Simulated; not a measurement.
# Geometry relaxation of K8Ta8O23N (part 1 of 3)

- system: K8Ta8O23N (defect cell, 40 atoms in the cell)
- method: DFT, PBEsol, PAW, plane waves

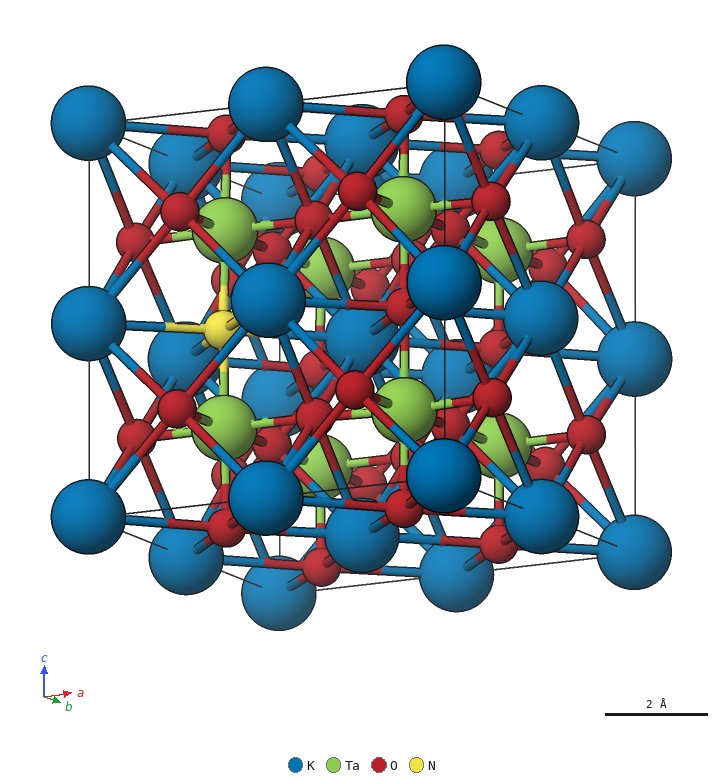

Fig. 1: The input geometry (ball-and-stick view of the cell of the calculation, seen at an oblique angle).

## Input file
```yaml
crystal:
  lattice:
    - [7.970878, 0.000000, 0.000000]
    - [0.000000, 7.970878, 0.000000]
    - [0.000000, 0.000000, 7.970878]
  atoms:
    - { symbol: K, position: [0.999316, 0.996143, 0.002297] }
    - { symbol: K, position: [0.999119, 0.998280, 0.493745] }
    - { symbol: K, position: [0.003643, 0.501459, 0.996813] }
    - { symbol: K, position: [0.001531, 0.500910, 0.500828] }
    - { symbol: K, position: [0.495192, 0.003116, 0.999724] }
    - { symbol: K, position: [0.504226, 0.998912, 0.500639] }
    - { symbol: K, position: [0.498036, 0.501697, 0.001561] }
    - { symbol: K, position: [0.502546, 0.494830, 0.498489] }
    - { symbol: Ta, position: [0.247717, 0.246034, 0.250541], spin: 0.333 }
    - { symbol: Ta, position: [0.249240, 0.247600, 0.752449], spin: 0.333 }
    - { symbol: Ta, position: [0.246741, 0.748078, 0.248131] }
    - { symbol: Ta, position: [0.252664, 0.749970, 0.749561] }
    - { symbol: Ta, position: [0.750418, 0.253521, 0.244613] }
    - { symbol: Ta, position: [0.750520, 0.249693, 0.754645] }
    - { symbol: Ta, position: [0.751089, 0.748218, 0.250900] }
    - { symbol: Ta, position: [0.750720, 0.754211, 0.747357] }
    - { symbol: O, position: [0.249874, 0.253327, 0.998123] }
    - { symbol: O, position: [0.249078, 0.753639, 0.995780] }
    - { symbol: O, position: [0.244099, 0.747621, 0.497350] }
    - { symbol: O, position: [0.749004, 0.254210, 0.995946] }
    - { symbol: O, position: [0.750122, 0.255538, 0.507077] }
    - { symbol: O, position: [0.749701, 0.751271, 0.001566] }
    - { symbol: O, position: [0.746259, 0.753765, 0.498863] }
    - { symbol: O, position: [0.999249, 0.250330, 0.250654] }
    - { symbol: O, position: [0.996435, 0.249350, 0.749036] }
    - { symbol: O, position: [0.994969, 0.752497, 0.254348] }
    - { symbol: O, position: [0.996924, 0.747422, 0.749060] }
    - { symbol: O, position: [0.502260, 0.247764, 0.251662] }
    - { symbol: O, position: [0.499913, 0.246889, 0.752301] }
    - { symbol: O, position: [0.501323, 0.747529, 0.248408] }
    - { symbol: O, position: [0.500227, 0.753883, 0.750801] }
    - { symbol: O, position: [0.247237, 0.998856, 0.251315] }
    - { symbol: O, position: [0.253005, 0.003366, 0.752529] }
    - { symbol: O, position: [0.247348, 0.498246, 0.255271] }
    - { symbol: O, position: [0.247952, 0.498104, 0.749305] }
    - { symbol: O, position: [0.747138, 0.000332, 0.247638] }
    - { symbol: O, position: [0.755644, 0.999083, 0.751148] }
    - { symbol: O, position: [0.749887, 0.497037, 0.251968] }
    - { symbol: O, position: [0.748411, 0.499745, 0.751267] }
    - { symbol: N, position: [0.244879, 0.246121, 0.499838], spin: 0.333 }
  symmetry: { detect: false }
kpoints:
  mp_grid: { grid: [1, 1, 1], shift: [0.25, 0.25, 0.25] }
hamiltonian:
  xc: pbesol
magnetization:
  spin_polarized: true
scf:
  occupations: { method: fermi_dirac, width: 0.01 }
relax:
  f_tol: 0.03
  max_steps: 80
  escape_saddle: false
  adjacent_minimum: "off"
output:
  forces: true
  eigenvalues: true
  populations: true
```

Hardware: 8 threads of INTEL XEON PLATINUM @ 2.10GHz, 18 GiB of memory available, shared host.

Launch command:
```bash
dft run in.yaml --threads 8 --pin off --max-ram 17100MiB --runs-dir r --events-out ev --progress --plain
```

## Output
```
Pseudopotentials: kind: paw
Functional definition: PBEsol
  exchange = pbesol_x
  correlation = pbesol_c
Crystal: 40 atoms, lattice volume = 506.429 Å³
Basis set: ecut = 420 eV, 9843 PW (Γ), exchange–correlation on 108×108×108 points (8 copies of the dense FFT grid, shifted against one another)
Bands: 200, of which v1, the nominal top of the filled ones, is band 160 counted from 1 (159 counted from 0)
Symmetry: 1 space group operations
k-points: 1
Non-local potential: K, projectors of the file, l = 0: 3, l = 1: 2, l = 2: 2
Non-local potential: Ta, projectors of the file, l = 0: 3, l = 1: 2, l = 2: 2, l = 3: 1
Non-local potential: O, projectors of the file, l = 0: 2, l = 1: 2, l = 2: 1
Non-local potential: N, projectors of the file, l = 0: 2, l = 1: 2, l = 2: 1
PAW form: soft (Blöchl's): semilocal exchange-correlation on the pseudo side does not see the compensation charge
PAW frozen core: K, regenerated for the run's functional, and the local potential with it (the file was generated under x = pbe(κ = 0.804, μ = 0.2195149727645171), c = pbe(β = 0.06672455060314922))
PAW frozen core: Ta, regenerated for the run's functional, and the local potential with it (the file was generated under x = pbe(κ = 0.804, μ = 0.2195149727645171), c = pbe(β = 0.06672455060314922))
PAW frozen core: O, regenerated for the run's functional, and the local potential with it (the file was generated under x = pbe(κ = 0.804, μ = 0.2195149727645171), c = pbe(β = 0.06672455060314922))
PAW frozen core: N, regenerated for the run's functional, and the local potential with it (the file was generated under x = pbe(κ = 0.804, μ = 0.2195149727645171), c = pbe(β = 0.06672455060314922))
PAW one-centre angular grid: K, 110 points (default); XC on 64 Gauss nodes
PAW one-centre angular grid: Ta, 590 points (default); XC on 64 Gauss nodes
PAW one-centre angular grid: O, 110 points (default); XC on 64 Gauss nodes
PAW one-centre angular grid: N, 110 points (default); XC on 64 Gauss nodes
Initial density: superposition of atomic densities (chi_scale 0.1, normalization cell, long waves kept (reshape's long-wave potential 0.08 eV rms))
Starting moments: Σ|m| = 0.999 μB on 3 of 40 sites
Initial wavefunctions: pseudopotential atomic-orbital guess
Functional: x = pbesol(κ = 0.804, μ = 0.12345679012345678), c = pbesol(β = 0.046)
SCF iter   1: F=—  HF=-103904.107370 eV  |F-HF|=—  |Δ(HF+E_count)|=         —  Δρ=3.07e-2 (↑2.90e-2 ↓3.07e-2)  dr2=1.54e1  dr2_m=1.62e-1  M=1.000 μB ∫|m|=1.067 μB  β_m=0.30  ethr=3.10e-3  ⟨swp⟩=6.0  Hψ=1662  notcnv=0  defer=20
Mixer restart at iter 1: flushing history
preconditioner: auto → Resta (q_TF=auto, 2.526 Å⁻¹)  ε∞=4.6  [insulator: Δε(μ)=0.054 eV  Ē_g=13.530 eV  σ=0.010 eV  W_gap=0.87  n_scr=146 (ndim 8)  ℏωp=25.5 eV  f_vac=0.000  D(μ)=11.74/eV (n_scr^D=80)  ε∞_Penn≈4.6]
spin=Collinear: Resta preconditioning applied to the charge; magnetization (m = ρ↑ − ρ↓) channel mixes plain (no charge-response kernel on spin).
SCF iter   2: F=—  HF=-103903.547333 eV  |F-HF|=—  |Δ(HF+E_count)|=   5.60e-1  Δρ=2.16e-2 (↑2.04e-2 ↓2.16e-2)  dr2=7.72e0  dr2_m=9.77e-2  M=1.000 μB ∫|m|=1.062 μB  β_m=0.64  ethr=3.10e-3  ⟨swp⟩=2.0  Hψ=466  notcnv=0  defer=52
SCF iter   3: F=—  HF=-103903.377683 eV  |F-HF|=—  |Δ(HF+E_count)|=   1.70e-1  Δρ=1.03e-2 (↑5.73e-3 ↓1.03e-2)  dr2=1.08e0  dr2_m=6.62e-2  M=1.000 μB ∫|m|=1.117 μB  β_m=0.59  ethr=2.42e-3  ⟨swp⟩=3.0  Hψ=680  notcnv=0  defer=68
SCF iter   4: F=—  HF=-103903.230718 eV  |F-HF|=—  |Δ(HF+E_count)|=   1.47e-1  Δρ=3.96e-3 (↑2.89e-3 ↓3.96e-3)  dr2=1.99e-1  dr2_m=6.31e-3  M=1.000 μB ∫|m|=1.141 μB  β_m=0.63  ethr=3.38e-4  ⟨swp⟩=2.0  Hψ=614  notcnv=0  defer=68
SCF iter   5: F=—  HF=-103903.232943 eV  |F-HF|=—  |Δ(HF+E_count)|=         —  Δρ=1.81e-3 (↑1.13e-3 ↓1.81e-3)  dr2=2.58e-2  dr2_m=3.27e-3  M=1.000 μB ∫|m|=1.178 μB  β_m=0.63  ethr=6.24e-5  ⟨swp⟩=2.0  Hψ=606  notcnv=0  defer=68
Mixer restart at iter 5: flushing history
SCF iter   6: F=—  HF=-103903.237376 eV  |F-HF|=—  |Δ(HF+E_count)|=   4.43e-3  Δρ=9.22e-4 (↑7.42e-4 ↓9.22e-4)  dr2=1.03e-2  dr2_m=5.41e-4  M=1.000 μB ∫|m|=1.183 μB  β_m=0.66  ethr=8.08e-6  ⟨swp⟩=2.0  Hψ=622  notcnv=0  defer=68
SCF iter   7: F=—  HF=-103903.233048 eV  |F-HF|=—  |Δ(HF+E_count)|=   4.33e-3  Δρ=1.16e-3 (↑4.66e-4 ↓1.16e-3)  dr2=9.46e-3  dr2_m=1.28e-3  M=1.000 μB ∫|m|=1.186 μB  β_m=0.62  ethr=3.23e-6  ⟨swp⟩=2.0  Hψ=632  notcnv=0  defer=68
SCF iter   8: F=—  HF=-103903.232611 eV  |F-HF|=—  |Δ(HF+E_count)|=   4.37e-4  Δρ=2.08e-4 (↑1.75e-4 ↓2.08e-4)  dr2=5.52e-4  dr2_m=3.14e-5  M=1.000 μB ∫|m|=1.189 μB  β_m=0.60  ethr=2.96e-6  ⟨swp⟩=2.0  Hψ=574  notcnv=0  defer=68
SCF iter   9: F=—  HF=-103903.232579 eV  |F-HF|=—  |Δ(HF+E_count)|=   3.27e-5  Δρ=1.54e-4 (↑6.15e-5 ↓1.54e-4)  dr2=1.53e-4  dr2_m=2.78e-5  M=1.000 μB ∫|m|=1.189 μB  β_m=0.67  ethr=1.73e-7  ⟨swp⟩=2.0  Hψ=613  notcnv=0  defer=68
SCF iter  10: F=—  HF=-103903.232613 eV  |F-HF|=—  |Δ(HF+E_count)|=   3.43e-5  Δρ=3.63e-5 (↑2.14e-5 ↓3.63e-5)  dr2=1.22e-5  dr2_m=1.60e-6  M=1.000 μB ∫|m|=1.189 μB  β_m=0.77  ethr=4.79e-8  ⟨swp⟩=2.0  Hψ=593  notcnv=0  defer=68
SCF iter  11: F=-103903.232608 eV  HF=-103903.232615 eV  |F-HF|=6.56e-6  |Δ(HF+E_count)|=   1.93e-6  Δρ=2.33e-5 (↑1.91e-5 ↓2.33e-5)  dr2=8.18e-6  dr2_m=2.14e-7  M=1.000 μB ∫|m|=1.189 μB  ethr=3.82e-9  ⟨swp⟩=13.0  Hψ=2243  notcnv=0
SCF 1 converged in 11 iterations: F = -103903.232608 eV  dr2 = 8.18e-6
  greatest PAW one-centre occupation: 1.000 electrons in one spin orbital (limit 2), on the Ta atom at site 13 (counted from 0), in its partial waves of l = 0
relax step   1: F+E_penalty+E_count = -103903.23260825 eV  Δ(F+E_penalty+E_count) = +0.000e0 eV  max|allowed force component| = 1.816e0 eV/Å  Δτ_max = 0.0000 Å  (11 SCF iters, dr2 threshold 2.25e-5 eV, accepted)
Initial density: handed on by an earlier stage of this run
Starting moments: Σ|m| = 0.999 μB on 3 of 40 sites; this step starts from the density that it was given
Initial wavefunctions: those handed on with the density
iter 1 solved again at ethr=2.18e-4 eV; its pass at ethr=3.10e-3 eV (dr2=6.96e-1 eV) is discarded
SCF iter   1: F=—  HF=-103903.670358 eV  |F-HF|=—  |Δ(HF+E_count)|=         —  Δρ=6.94e-3 (↑4.22e-3 ↓6.94e-3)  dr2=6.94e-1  dr2_m=3.60e-2  M=1.000 μB ∫|m|=1.194 μB  β_m=0.30  ethr=2.18e-4  ⟨swp⟩=1.0  Hψ=1378  notcnv=0  defer=68
preconditioner: auto → Resta (q_TF=auto, 2.526 Å⁻¹)  ε∞=4.8  [insulator: Δε(μ)=0.287 eV  Ē_g=13.032 eV  σ=0.010 eV  W_gap=1.00  n_scr=146 (ndim 8)  ℏωp=25.5 eV  f_vac=0.011  D(μ)=0.00/eV (n_scr^D=0)  ε∞_Penn≈4.8]
spin=Collinear: Resta preconditioning applied to the charge; magnetization (m = ρ↑ − ρ↓) channel mixes plain (no charge-response kernel on spin).
SCF iter   2: F=—  HF=-103903.571439 eV  |F-HF|=—  |Δ(HF+E_count)|=   9.89e-2  Δρ=3.93e-3 (↑2.72e-3 ↓3.93e-3)  dr2=2.50e-1  dr2_m=1.23e-2  M=1.000 μB ∫|m|=1.191 μB  β_m=0.48  ethr=2.18e-4  ⟨swp⟩=1.5  Hψ=401  notcnv=0  defer=68
SCF iter   3: F=—  HF=-103903.514498 eV  |F-HF|=—  |Δ(HF+E_count)|=   5.69e-2  Δρ=2.10e-3 (↑9.68e-4 ↓2.10e-3)  dr2=4.89e-2  dr2_m=4.19e-3  M=1.000 μB ∫|m|=1.188 μB  β_m=0.49  ethr=7.83e-5  ⟨swp⟩=2.0  Hψ=606  notcnv=0  defer=68
SCF iter   4: F=—  HF=-103903.505809 eV  |F-HF|=—  |Δ(HF+E_count)|=   8.69e-3  Δρ=5.58e-4 (↑4.72e-4 ↓5.58e-4)  dr2=4.78e-3  dr2_m=1.98e-4  M=1.000 μB ∫|m|=1.185 μB  β_m=0.65  ethr=1.53e-5  ⟨swp⟩=2.0  Hψ=657  notcnv=0  defer=68
SCF iter   5: F=—  HF=-103903.505117 eV  |F-HF|=—  |Δ(HF+E_count)|=   6.92e-4  Δρ=3.51e-4 (↑2.70e-4 ↓3.51e-4)  dr2=1.81e-3  dr2_m=5.59e-5  M=1.000 μB ∫|m|=1.184 μB  β_m=0.59  ethr=1.50e-6  ⟨swp⟩=2.0  Hψ=654  notcnv=0  defer=68
SCF iter   6: F=—  HF=-103903.504851 eV  |F-HF|=—  |Δ(HF+E_count)|=   2.66e-4  Δρ=1.27e-4 (↑9.03e-5 ↓1.27e-4)  dr2=1.24e-4  dr2_m=8.84e-6  M=1.000 μB ∫|m|=1.184 μB  β_m=0.76  ethr=5.68e-7  ⟨swp⟩=2.0  Hψ=617  notcnv=0  defer=68
Mixer restart at iter 7: flushing history
relax step   2: F+E_penalty+E_count = -103903.50496469 eV  Δ(F+E_penalty+E_count) = -2.724e-1 eV  max|allowed force component| = 3.920e-1 eV/Å  Δτ_max = 0.1276 Å  (10 SCF iters, dr2 threshold 1.00e-4 eV, accepted)
preconditioner: auto → Resta (q_TF=auto, 2.526 Å⁻¹)  ε∞=4.8  [insulator: Δε(μ)=0.182 eV  Ē_g=13.032 eV  σ=0.010 eV  W_gap=1.00  n_scr=146 (ndim 8)  ℏωp=25.5 eV  f_vac=0.011  D(μ)=0.02/eV (n_scr^D=0)  ε∞_Penn≈4.8]
spin=Collinear: Resta preconditioning applied to the charge; magnetization (m = ρ↑ − ρ↓) channel mixes plain (no charge-response kernel on spin).
relax step   3: F+E_penalty+E_count = -103903.60486176 eV  Δ(F+E_penalty+E_count) = -9.990e-2 eV  max|allowed force component| = 2.384e-1 eV/Å  Δτ_max = 0.0700 Å  (10 SCF iters, dr2 threshold 9.60e-6 eV, accepted)
preconditioner: auto → Resta (q_TF=auto, 2.526 Å⁻¹)  ε∞=4.8  [insulator: Δε(μ)=0.216 eV  Ē_g=13.029 eV  σ=0.010 eV  W_gap=1.00  n_scr=146 (ndim 8)  ℏωp=25.5 eV  f_vac=0.010  D(μ)=0.00/eV (n_scr^D=0)  ε∞_Penn≈4.8]
spin=Collinear: Resta preconditioning applied to the charge; magnetization (m = ρ↑ − ρ↓) channel mixes plain (no charge-response kernel on spin).
relax step   4: F+E_penalty+E_count = -103903.61517053 eV  Δ(F+E_penalty+E_count) = -1.031e-2 eV  max|allowed force component| = 1.240e-1 eV/Å  Δτ_max = 0.0154 Å  (8 SCF iters, dr2 threshold 3.55e-6 eV, accepted)
preconditioner: auto → Resta (q_TF=auto, 2.526 Å⁻¹)  ε∞=4.8  [insulator: Δε(μ)=0.227 eV  Ē_g=13.028 eV  σ=0.010 eV  W_gap=1.00  n_scr=146 (ndim 8)  ℏωp=25.5 eV  f_vac=0.010  D(μ)=0.00/eV (n_scr^D=0)  ε∞_Penn≈4.8]
spin=Collinear: Resta preconditioning applied to the charge; magnetization (m = ρ↑ − ρ↓) channel mixes plain (no charge-response kernel on spin).
relax step   5: F+E_penalty+E_count = -103903.61875568 eV  Δ(F+E_penalty+E_count) = -3.585e-3 eV  max|allowed force component| = 6.578e-2 eV/Å  Δτ_max = 0.0075 Å  (7 SCF iters, dr2 threshold 4.16e-6 eV, accepted)
preconditioner: auto → Resta (q_TF=auto, 2.526 Å⁻¹)  ε∞=4.8  [insulator: Δε(μ)=0.246 eV  Ē_g=13.027 eV  σ=0.010 eV  W_gap=1.00  n_scr=146 (ndim 8)  ℏωp=25.5 eV  f_vac=0.010  D(μ)=0.00/eV (n_scr^D=0)  ε∞_Penn≈4.8]
spin=Collinear: Resta preconditioning applied to the charge; magnetization (m = ρ↑ − ρ↓) channel mixes plain (no charge-response kernel on spin).
```

Timing: a run of the PBEsol relaxation behind this (40 atoms in its input) needed 14 s (wall time) on one NVIDIA GB200 GPU, with 8 threads of Arm Neoverse V2. The machine was shared, and the program was a development build.
